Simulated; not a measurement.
Run report: GaH$_{2}$ClO (charge +1), single-point calculation

System: GaH$_{2}$ClO, charge +1, multiplicity 2.
Method: HF/def2-TZVPP, UHF.

The geometry was optimised with B3LYP/def2-SVP.

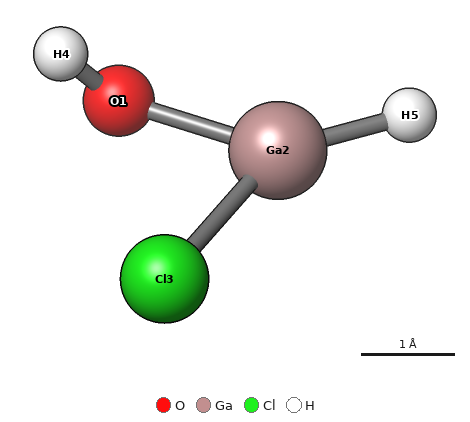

Figure 1. The structure (ball-and-stick view, seen at a tilt; atoms are numbered from 1 in the order of the input). Sticks mark near contacts. Bond lengths as drawn: Cl–Ga 2.18 Å, Ga–H 1.53 Å, Ga–O 1.87 Å and H–O 0.98 Å.

The input:
```yaml
crystal:
  periodic: [false, false, false]
  atoms:
    - symbol: O
      position_ang: [-0.918928, 0.046527, -0.731722]
    - symbol: Ga
      position_ang: [0.667301, 0.354677, 0.211590]
    - symbol: Cl
      position_ang: [0.566493, -1.823963, 0.262243]
    - symbol: H
      position_ang: [-1.774022, -0.232422, -0.337884]
    - symbol: H
      position_ang: [1.509155, 1.581480, 0.554273]
basis:
  gaussian:
    orbitals: def2-TZVPP
total_charge: 1
magnetization:
  spin_polarized: true
  initial_magnetization: 1
hamiltonian:
  xc: hf
```

Hardware: 1 thread of Arm Neoverse V2, 128 GiB of memory available, shared host.

Launched with:
```bash
dft run run.yaml --threads 1 --pin off --max-ram 3480MiB --events-out events.jsonl --progress --plain --runs-dir runs
```

Log:
```
Functional definition: HF
  name "HF"
  exchange = exact_x
  correlation = 0
1147 factors; their error is unknown
mean field evaluation 1: about -66885.1086 eV, gradient 4.9e1 eV
mean field evaluation 2: about -66881.4210 eV, gradient 6.5e1 eV
mean field evaluation 4: about -66898.9043 eV, gradient 6.9e0 eV
mean field evaluation 8: about -66899.6423 eV, gradient 5.2e-1 eV
mean field evaluation 16: about -66900.6170 eV, gradient 8.7e-4 eV
mean field evaluation 32: about -66900.5836 eV, gradient 6.4e-1 eV
mean field evaluation 64: about -66899.5029 eV, gradient 5.6e-1 eV
mean field evaluation 96: about -66900.3772 eV, gradient 1.0e0 eV
mean field evaluation 128: about -66895.9275 eV, gradient 4.3e0 eV
mean field evaluation 160: about -66898.8189 eV, gradient 3.6e-1 eV
mean field evaluation 192: about -66894.1529 eV, gradient 5.1e0 eV
mean field evaluation 224: about -66894.4759 eV, gradient 2.6e0 eV
mean field evaluation 256: about -66894.3030 eV, gradient 5.8e0 eV
mean field evaluation 288: about -66891.3167 eV, gradient 9.1e0 eV
mean field -66900.61702824 eV, -2458.5523289209 hartree, gradient 3.7e-5 eV, S^2 0.764818; 2 other end points of the search recorded, 0 dependent functions left out
reference -66900.61702824 eV, -2458.5523289209 hartree; 29, 28 occupied and 120, 121 virtual orbitals, 1147 factors
Total energy: -66900.61702824 eV, -2458.5523289209 hartree
```

Results in brief:

| quantity | value |
| --- | --- |
| outcome | converged |
| total energy | −2458.552329 hartree |
| basis functions | 149 |
| ⟨S²⟩ | 0.765 |
| SCF solution under orbital rotations | stable |
| wall time | 48 s |
| peak memory | 0.57 GiB |
